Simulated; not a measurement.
**Run report: Ga$_{4}$HN$_{4}$, single-point calculation (part 1 of 2)**

- system: Ga$_{4}$HN$_{4}$ (slab, 9 atoms in the cell)
- method: DFT PBE+D3(BJ), scalar-relativistic, plane waves, PAW, PAW set soft_1, spin-polarised

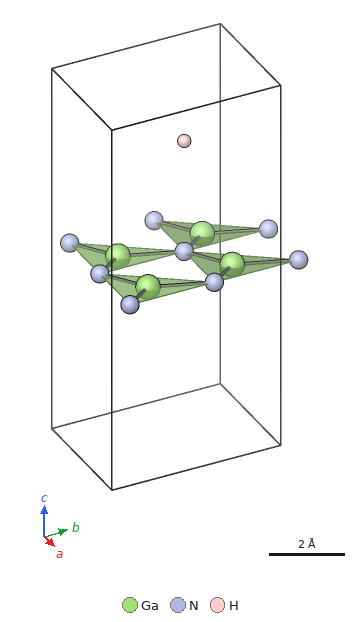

**Figure 1.** The input geometry (polyhedral view of the cell of the calculation, with the vacuum cut short, seen slightly off an axis; polyhedra are completed across the faces of the cell).

**The input**
```yaml
crystal:
  lattice:
    - [6.4131457415, -1.0e-10, 0.0]
    - [-3.2065728707, 5.5539471303, 0.0]
    - [0.0, 0.0, 17.1]
  atoms:
    - { symbol: Ga, position: [0.1666666667, 0.3333333333, 0.2339181287] }
    - { symbol: Ga, position: [0.1666666667, 0.8333333333, 0.2339181287] }
    - { symbol: Ga, position: [0.6666666667, 0.3333333333, 0.2339181287] }
    - { symbol: Ga, position: [0.6666666667, 0.8333333333, 0.2339181287] }
    - { symbol: "N", position: [0.3333333333, 0.1666666667, 0.2339181287] }
    - { symbol: "N", position: [0.3333333333, 0.6666666667, 0.2339181287] }
    - { symbol: "N", position: [0.8333333333, 0.1666666667, 0.2339181287] }
    - { symbol: "N", position: [0.8333333333, 0.6666666667, 0.2339181287] }
    - { symbol: H, position: [0.3333333333, 0.6666666667, 0.4152046784], spin: 1.0 }
basis:
  ecutwfc: 420
kpoints:
  mp_grid: { grid: [6, 6, 1] }
hamiltonian:
  xc: pbe
  pseudopotentials: { kind: paw, paw: { folder: soft_1 } }
  dispersion: d3bj
scf:
  occupations: { method: gaussian, width: 0.05 }
output:
  forces: true
  eigenvalues: true
  populations: true
  write_density: true
  write_potential: true
  elf: true
  volumetric_format: npy
magnetization:
  spin_polarized: true
efield:
  axis: 3
  dipole_correction: true
  ramp_width: 0.04
```

Run on 1 thread of Intel Xeon (Sapphire Rapids), 32 GiB of memory available, shared host.

Launched with:
```bash
dft run input.yaml --threads 1 --pin off --max-ram 3072MiB --backend cpu --events-out ev --progress --plain --runs-dir out
```

**Log**
```
Engine: dft, x86_64-unknown-linux-gnu
Pseudopotentials: kind: paw
Pseudopotential: Ga, paw, valence charge 13, recommended cutoff 420 eV (normal), [file]
Pseudopotential: N, paw, valence charge 5, recommended cutoff 420 eV (normal), [file]
Pseudopotential: H, paw, valence charge 1, recommended cutoff 420 eV (normal), [file]
Functional definition: PBE
  parameter kappa = 0.804
  parameter beta = 0.06672455060314922
  exchange = pbe_x(kappa = kappa, mu = beta*pi^2/3)
  correlation = pbe_c(beta = beta)
Crystal: 9 atoms, lattice volume = 609.072 Å³
Basis set: ecut = 420 eV, 11937 PW (Γ), exchange–correlation on 90×90×240 points (8 copies of the dense FFT grid, shifted against one another)
Bands: 46, of which v1, the nominal top of the filled ones, is band 37 counted from 1 (36 counted from 0)
Symmetry: 6 space group operations
k-points: 7 of 36 (time reversal used)
Non-local potential: Ga, projectors of the file, l = 0: 2, l = 1: 2, l = 2: 3, l = 3: 1
Non-local potential: N, projectors of the file, l = 0: 2, l = 1: 2, l = 2: 1
Non-local potential: H, projectors of the file, l = 0: 2, l = 1: 1
PAW form: soft (Blöchl's): semilocal exchange-correlation on the pseudo side does not see the compensation charge
PAW one-centre angular grid: Ga, 590 points (default); XC on 64 Gauss nodes
PAW one-centre angular grid: N, 110 points (default); XC on 64 Gauss nodes
PAW one-centre angular grid: H, 110 points (default); XC on 64 Gauss nodes
Starting moments: Σ|m| = 1 μB on 1 of 9 sites
Initial wavefunctions: pseudopotential atomic-orbital guess
Functional: x = pbe(κ = 0.804, μ = 0.2195149727645171), c = pbe(β = 0.06672455060314922)
SCF iter   1: F=—  HF=-16694.490609 eV  |F-HF|=—  |Δ(HF+E_count)|=         —  Δρ=3.61e-2 (↑3.61e-2 ↓3.60e-2)  dr2=4.09e1  dr2_m=5.84e-3  M=1.000 μB ∫|m|=1.006 μB  β_m=1.00  ethr=3.10e-3  p=-0.000 e·Å  D=-4.77e-8 V/Å  ΔV_dip=0.00 eV  dr2_dipole=3.46e-4  V_vac-E_F(+/−)=7.09/7.09 eV  ⟨swp⟩=7.4  Hψ=2866  notcnv=0
efield: sawtooth ramp at fractional position 0.8046 (placed from the atoms, in the widest stretch of the axis that holds none; the zero of the levels goes with the place), width 0.0400; the density the first Hamiltonian is built on has a dipole p = -0.000 e·Å; the dipole correction subtracts the counter field D = -4.77e-8 V/Å, which shifts the + side's vacuum level by +0.00 eV against the − side's; the planar-averaged density in the ramp window peaks in size at 3.1e-6 e/Å³
preconditioner: auto → Resta (q_TF=auto, 1.916 Å⁻¹)  ε∞=1.7  [insulator: Δε(μ)=1.838 eV  Ē_g=15.282 eV  σ=0.050 eV  W_gap=1.00  n_scr=64 (ndim 8)  ℏωp=12.9 eV  f_vac=0.697  D(μ)=0.00/eV (n_scr^D=0)  ε∞_Penn≈1.7  vacuum switching on, ρ_ref=1.7e-2 e/Å³]
spin=Collinear: Resta preconditioning applied to the charge; magnetization (m = ρ↑ − ρ↓) channel mixes plain (no charge-response kernel on spin).
SCF iter   2: F=—  HF=-16683.820181 eV  |F-HF|=—  |Δ(HF+E_count)|=    1.07e1  Δρ=1.12e-2 (↑1.12e-2 ↓1.10e-2)  dr2=3.11e0  dr2_m=2.43e-3  M=1.000 μB ∫|m|=1.011 μB  β_m=1.00  ethr=3.10e-3  p=0.006 e·Å  D=1.79e-3 V/Å  ΔV_dip=-0.03 eV  dr2_dipole=3.27e-8  V_vac-E_F(+/−)=5.81/5.84 eV  ⟨swp⟩=3.8  Hψ=1636  notcnv=0  defer=28  κ⁻¹=1.0e0(r=1)
SCF iter   3: F=—  HF=-16683.270199 eV  |F-HF|=—  |Δ(HF+E_count)|=   5.50e-1  Δρ=7.35e-3 (↑7.35e-3 ↓7.30e-3)  dr2=6.56e-1  dr2_m=1.14e-3  M=1.000 μB ∫|m|=1.016 μB  β_m=1.00  ethr=3.10e-3  p=0.003 e·Å  D=9.67e-4 V/Å  ΔV_dip=-0.02 eV  dr2_dipole=2.66e-5  V_vac-E_F(+/−)=4.94/4.96 eV  ⟨swp⟩=2.4  Hψ=1008  notcnv=0  defer=31  κ⁻¹=6.4e-3(r=2)
SCF iter   4: F=—  HF=-16683.207788 eV  |F-HF|=—  |Δ(HF+E_count)|=   6.24e-2  Δρ=1.06e-3 (↑1.06e-3 ↓1.04e-3)  dr2=3.65e-2  dr2_m=4.54e-5  M=1.000 μB ∫|m|=1.018 μB  β_m=1.00  ethr=8.99e-4  p=-0.009 e·Å  D=-2.62e-3 V/Å  ΔV_dip=0.04 eV  dr2_dipole=2.87e-7  V_vac-E_F(+/−)=4.47/4.42 eV  ⟨swp⟩=3.4  Hψ=1064  notcnv=0  defer=29  κ⁻¹=1.0e-4(r=3)
SCF iter   5: F=—  HF=-16683.206797 eV  |F-HF|=—  |Δ(HF+E_count)|=   9.91e-4  Δρ=4.84e-4 (↑4.70e-4 ↓4.84e-4)  dr2=3.76e-3  dr2_m=1.40e-5  M=1.000 μB ∫|m|=1.020 μB  β_m=1.20  ethr=5.00e-5  p=-0.012 e·Å  D=-3.50e-3 V/Å  ΔV_dip=0.06 eV  dr2_dipole=4.99e-6  V_vac-E_F(+/−)=4.29/4.23 eV  ⟨swp⟩=3.1  Hψ=1276  notcnv=0  defer=31
Mixer restart at iter 5: flushing history
spin-set hold released at iteration 5 (site moments contracting): the magnetisation degrees of freedom join the quasi-Newton model from the next iteration; the mixer history was flushed
SCF iter   6: F=—  HF=-16683.207023 eV  |F-HF|=—  |Δ(HF+E_count)|=   2.26e-4  Δρ=3.12e-4 (↑3.12e-4 ↓3.11e-4)  dr2=9.89e-4  dr2_m=1.91e-7  M=1.000 μB ∫|m|=1.021 μB  β_m=0.43  ethr=5.15e-6  p=-0.013 e·Å  D=-3.94e-3 V/Å  ΔV_dip=0.07 eV  dr2_dipole=1.29e-6  V_vac-E_F(+/−)=4.31/4.24 eV  ⟨swp⟩=2.7  Hψ=867  notcnv=0  defer=31
density mixer auto → msr1: gapped (density of states about μ 0.03 of a free-electron gas's, 64 screened modes)
SCF iter   7: F=—  HF=-16683.208408 eV  |F-HF|=—  |Δ(HF+E_count)|=   1.38e-3  Δρ=1.36e-4 (↑1.36e-4 ↓1.36e-4)  dr2=2.20e-4  dr2_m=1.83e-6  M=1.000 μB ∫|m|=1.021 μB  β_m=0.51  ethr=1.35e-6  p=-0.015 e·Å  D=-4.41e-3 V/Å  ΔV_dip=0.08 eV  dr2_dipole=1.15e-6  V_vac-E_F(+/−)=4.32/4.25 eV  ⟨swp⟩=2.9  Hψ=1164  notcnv=0  defer=32
SCF iter   8: F=—  HF=-16683.209374 eV  |F-HF|=—  |Δ(HF+E_count)|=   9.66e-4  Δρ=3.63e-5 (↑3.34e-5 ↓3.63e-5)  dr2=1.62e-5  dr2_m=1.80e-6  M=1.000 μB ∫|m|=1.022 μB  β_m=0.53  ethr=3.02e-7  p=-0.017 e·Å  D=-4.95e-3 V/Å  ΔV_dip=0.08 eV  dr2_dipole=9.36e-8  V_vac-E_F(+/−)=4.34/4.25 eV  ⟨swp⟩=3.6  Hψ=1255  notcnv=0  defer=32
SCF iter   9: F=—  HF=-16683.209844 eV  |F-HF|=—  |Δ(HF+E_count)|=   4.70e-4  Δρ=2.16e-5 (↑1.91e-5 ↓2.16e-5)  dr2=9.48e-6  dr2_m=6.38e-7  M=1.000 μB ∫|m|=1.021 μB  β_m=0.60  ethr=2.22e-8  p=-0.017 e·Å  D=-5.07e-3 V/Å  ΔV_dip=0.09 eV  dr2_dipole=3.31e-7  V_vac-E_F(+/−)=4.34/4.26 eV  ⟨swp⟩=2.9  Hψ=1332  notcnv=0  defer=32
SCF iter  10: F=—  HF=-16683.210009 eV  |F-HF|=—  |Δ(HF+E_count)|=   1.66e-4  Δρ=1.31e-5 (↑1.03e-5 ↓1.31e-5)  dr2=2.39e-6  dr2_m=3.18e-7  M=1.000 μB ∫|m|=1.021 μB  β_m=0.61  ethr=1.30e-8  p=-0.018 e·Å  D=-5.27e-3 V/Å  ΔV_dip=0.09 eV  dr2_dipole=1.67e-7  V_vac-E_F(+/−)=4.35/4.26 eV  ⟨swp⟩=3.4  Hψ=1238  notcnv=0  defer=32
SCF iter  11: F=—  HF=-16683.210040 eV  |F-HF|=—  |Δ(HF+E_count)|=   3.06e-5  Δρ=8.56e-6 (↑5.07e-6 ↓8.56e-6)  dr2=6.32e-7  dr2_m=1.88e-7  M=1.000 μB ∫|m|=1.021 μB  β_m=0.77  ethr=3.28e-9  p=-0.018 e·Å  D=-5.46e-3 V/Å  ΔV_dip=0.09 eV  dr2_dipole=2.00e-8  V_vac-E_F(+/−)=4.35/4.26 eV  ⟨swp⟩=2.5  Hψ=1189  notcnv=0  defer=32
SCF iter  12: F=—  HF=-16683.210045 eV  |F-HF|=—  |Δ(HF+E_count)|=   4.86e-6  Δρ=3.28e-6 (↑1.53e-6 ↓3.28e-6)  dr2=1.06e-7  dr2_m=2.80e-8  M=1.000 μB ∫|m|=1.022 μB  β_m=0.84  ethr=8.66e-10  p=-0.019 e·Å  D=-5.53e-3 V/Å  ΔV_dip=0.09 eV  dr2_dipole=1.69e-8  V_vac-E_F(+/−)=4.36/4.26 eV  ⟨swp⟩=2.5  Hψ=993  notcnv=0  defer=32
iter 13 met the thresholds in force, and the SCF goes on: an eigenvalue changes by 0.88 meV, over its tolerance of 0.50 meV (output.eigenvalues, Limitations)
SCF iter  13: F=-16683.210045 eV  HF=-16683.210045 eV  |F-HF|=1.21e-8  |Δ(HF+E_count)|=   5.87e-7  Δρ=8.44e-7 (↑5.22e-7 ↓8.44e-7)  dr2=2.02e-8  dr2_m=1.37e-9  M=1.000 μB ∫|m|=1.022 μB  β_m=0.70  ethr=1.37e-10  p=-0.019 e·Å  D=-5.61e-3 V/Å  ΔV_dip=0.10 eV  dr2_dipole=2.01e-9  V_vac-E_F(+/−)=4.36/4.26 eV  ⟨swp⟩=19.7  Hψ=5362  notcnv=0
SCF iter  14: F=-16683.210045 eV  HF=-16683.210045 eV  |F-HF|=2.03e-9  |Δ(HF+E_count)|=   1.95e-9  Δρ=2.91e-7 (↑2.91e-7 ↓2.18e-7)  dr2=1.85e-10  dr2_m=3.05e-10  M=1.000 μB ∫|m|=1.022 μB  ethr=2.77e-11  p=-0.019 e·Å  D=-5.60e-3 V/Å  ΔV_dip=0.10 eV  dr2_dipole=3.53e-13  V_vac-E_F(+/−)=4.36/4.26 eV  ⟨swp⟩=6.3  Hψ=3883  notcnv=0
SCF 1 converged in 14 iterations: F = -16683.210045 eV  dr2 = 1.85e-10
  greatest PAW one-centre occupation: 0.996 electrons in one spin orbital (limit 2), on the Ga atom at site 1 (counted from 0), in its partial waves of l = 2
```

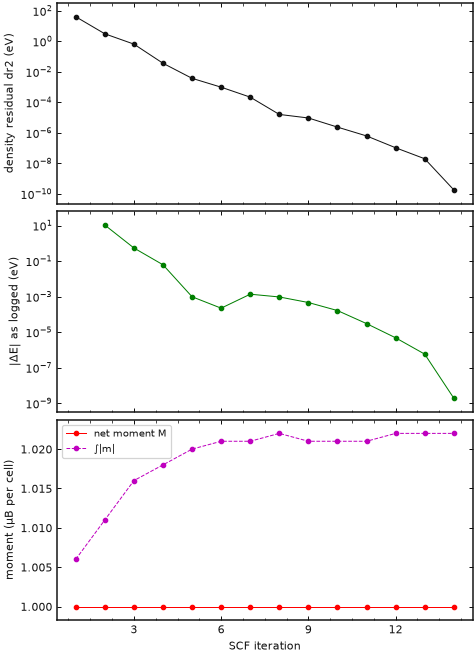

**Figure 2.** Convergence of the self-consistent field: density residual dr2, size of the energy change and magnetic moment against the SCF iteration. The residual falls at every step. The net moment stays at 1.0 μB per cell.

The PBE+D3(BJ) single point behind this (9 atoms in its input) took 45 s (wall time) on one thread of Intel Xeon Platinum 8488C (Sapphire Rapids). The machine was shared, and the program was a development build.
